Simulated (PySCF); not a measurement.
## Single-point calculation of GeH$_{3}$I

The run: single-point calculation of GeH$_{3}$I, SMILES [H][Ge]([H])([H])[I]. Method and program: CCSD(T)/3-21G, RHF (PySCF 2.14.0).

The geometry was optimised with PBEsol/ccECP-cc-pVDZ.

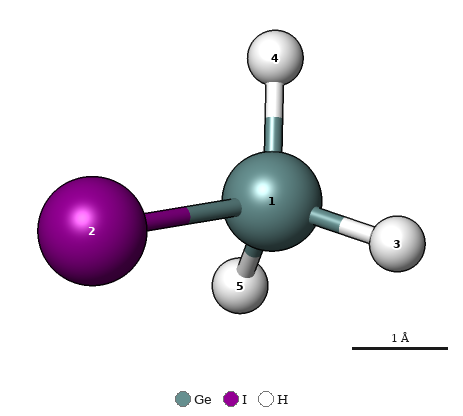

Fig. 1: The structure as given in the input (ball-and-stick view, seen at a tilt; atoms are numbered from 1 in the order of the input). Sticks mark near contacts. Bond lengths as drawn: Ge–H 1.55 Å and Ge–I 2.56 Å.

## Results in brief

- outcome: converged
- total energy: −8955.055337 hartree
- SCF energy: −8954.944123 hartree
- correlation energy: −0.111214 hartree
- (T) correction: −0.001752 hartree
- basis functions: 62
- T1 diagnostic: 0.006
- HOMO of the SCF reference: −9.93 eV
- LUMO of the SCF reference: 2.01 eV
- hardware: 1 thread of Intel Xeon @ 2.50GHz (Skylake/Cascade Lake), 189 GiB of memory available, shared host
- wall time: 6.7 s
- peak memory: 0.15 GiB

Also noted for this run: no relativistic term for heavy atoms.

## Input (job.py)
```python
# GeIH3
from pyscf import gto, cc

molecule = gto.M(
    atom='mol.xyz',
    max_memory=1860,
    basis='3-21g',
    verbose=3,
    cart=True,
)

mf = molecule.RHF()
mf.kernel()

mycc = cc.CCSD(mf, frozen=27)
mycc.kernel()
e_t = mycc.ccsd_t()
energy = mycc.e_tot + e_t
print(f'total energy: {energy:.8f} hartree')
```

## File mol.xyz
```
5

Ge    -0.007044     0.033589    -0.224328
I      0.072404    -0.021597     2.338004
H      1.460263    -0.020276    -0.731947
H     -0.706045     1.358836    -0.635044
H     -0.818125    -1.208098    -0.686862
```

Command:
```bash
OMP_NUM_THREADS=1 python job.py
```

## Log
```
converged SCF energy = -8954.94412341915
E(CCSD) = -8955.053584552865  E_corr = -0.1094611337110693
CCSD(T) correction = -0.00175246475272083
total energy: -8955.05533702 hartree
```

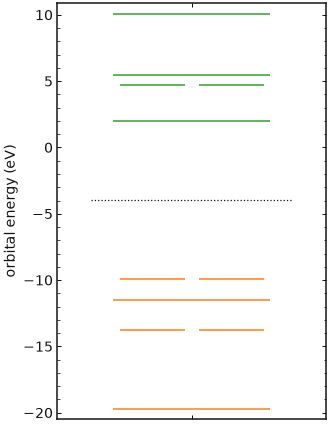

Fig. 2: Orbital energies near the frontier (SCF reference); the dotted line parts filled from empty levels, and levels within 0.02 eV of each other stand side by side. Highest filled −9.93 eV, lowest empty 2.01 eV, 11.94 eV apart.
